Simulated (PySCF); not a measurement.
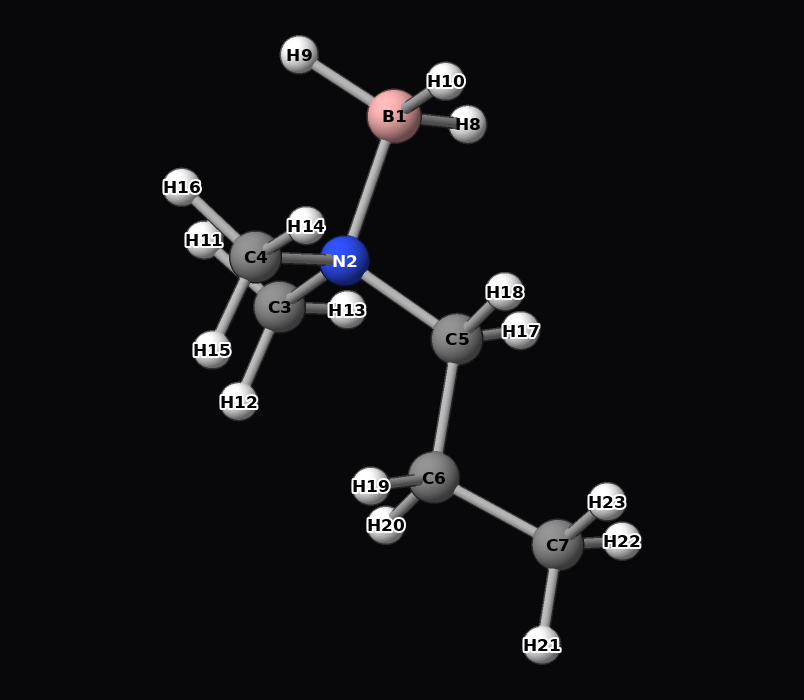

The questions are on isotropic NMR shieldings of the H atoms. The geometry was computed by an optimisation with PBE0-D3(BJ)/def2-SVP. No frequency run is at hand to confirm it as a minimum. Properties computed with GIAO ωB97X-D/pcSseg-1 NMR shielding, non-relativistic, gas phase (PySCF 2.14.0).

Give the isotropic NMR shieldings of the H atoms atom by atom.

```json
{"atom": "H8", "σ (ppm)": "29.27"}
{"atom": "H9", "σ (ppm)": "29.30"}
{"atom": "H10", "σ (ppm)": "29.27"}
{"atom": "H11", "σ (ppm)": "28.72"}
{"atom": "H12", "σ (ppm)": "29.28"}
{"atom": "H13", "σ (ppm)": "29.11"}
{"atom": "H14", "σ (ppm)": "29.12"}
{"atom": "H15", "σ (ppm)": "29.32"}
{"atom": "H16", "σ (ppm)": "28.69"}
{"atom": "H17", "σ (ppm)": "28.82"}
{"atom": "H18", "σ (ppm)": "28.78"}
{"atom": "H19", "σ (ppm)": "30.20"}
{"atom": "H20", "σ (ppm)": "30.19"}
{"atom": "H21", "σ (ppm)": "30.15"}
{"atom": "H22", "σ (ppm)": "30.57"}
{"atom": "H23", "σ (ppm)": "30.57"}
```

Run time: the wB97X-D/pcSseg-1 NMR shielding run behind this (23 atoms in its input) took 40 s of wall time on one thread (processor not recorded).
